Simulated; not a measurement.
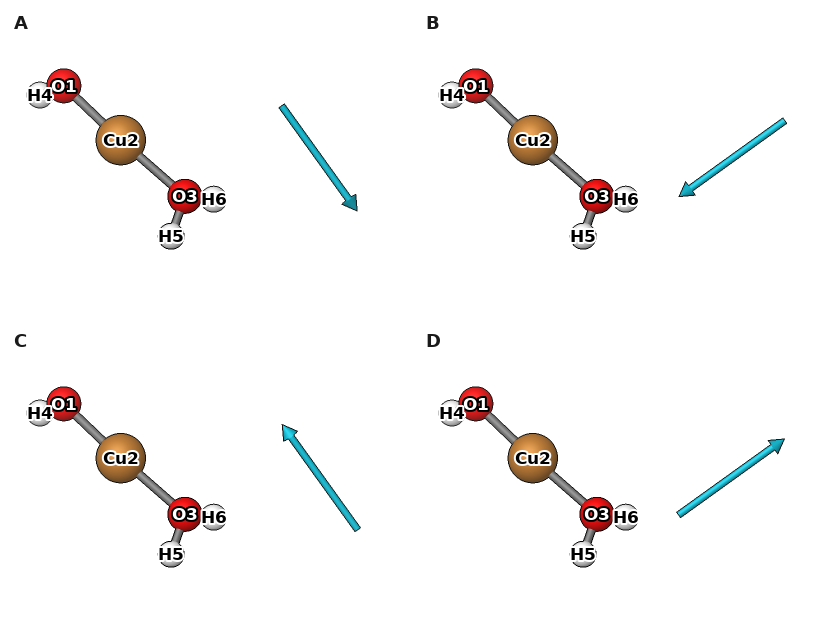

The same molecule four times, each with an arrow. The species is neutral and a spin singlet. The computed structure is the end point of a PBE0-D4/def2-TZVP optimisation. No frequency run is at hand to confirm it as a minimum. Level of theory: RKS PBE0-D4/def2-TZVP.

**Which arrow points along the dipole moment, from the negative to the positive end?**

A. The dipole moment is 7.37 D; it points from the side of O1, H4 to the side of H5, H6 (the outermost atoms at the two ends).

Time and hardware: the PBE0-D4/def2-TZVP relaxation behind this (6 atoms in its input) took 10 s (wall time) on 4 threads (processor not recorded). The program was a development build.
